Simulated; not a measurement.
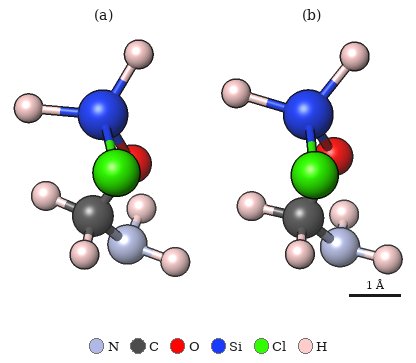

The structure of CH6ClNOSi (coarse preliminary run) before (left) and after (right) a relaxation, at one scale.

The picture is a ball-and-stick view, seen from a free direction.

The start comes from a force field.

Method: RKS PBE-D4/def2-SVP. Set-up: force threshold 0.03 eV/Å; at most 200 steps.

Question: Describe what moved and what it gained.

Answer: After 8 accepted moves (9 points after the start) the energy has fallen by 39.2 kJ/mol. The largest force component goes from 2.5 to 0.0037 eV/Å. The line search rejected the trial step at point 5 of the run, counted from 0. An H atom moves most after the best rigid fit: 0.32 Å. Largest moves by element: H 0.32 Å, O 0.21 Å, Cl 0.20 Å, N 0.11 Å, Si 0.09 Å, C 0.08 Å. Among the contacts that change: H–Si 1.410 → 1.494 Å, H–N 1.094 → 1.027 Å, C–O 1.403 → 1.455 Å, C–H 1.077 → 1.112 Å. Among the angles between lasting bonds that change: O–Si–Cl 103.2° → 110.5°, O–Si–H 113.7° → 106.5°, C–N–H 104.7° → 111.0°. Among other motions, groups turn about O–Si by about 20°.

A run of the calculation behind this (11 atoms in its input) took 16 s (wall time) on 4 threads of Arm Neoverse V1. Command: `dft run in.yaml --threads 4 --pin off --events-out ev --progress --plain --max-ram 10444MiB`. The host was shared, so the time is rough. The program was a development build.
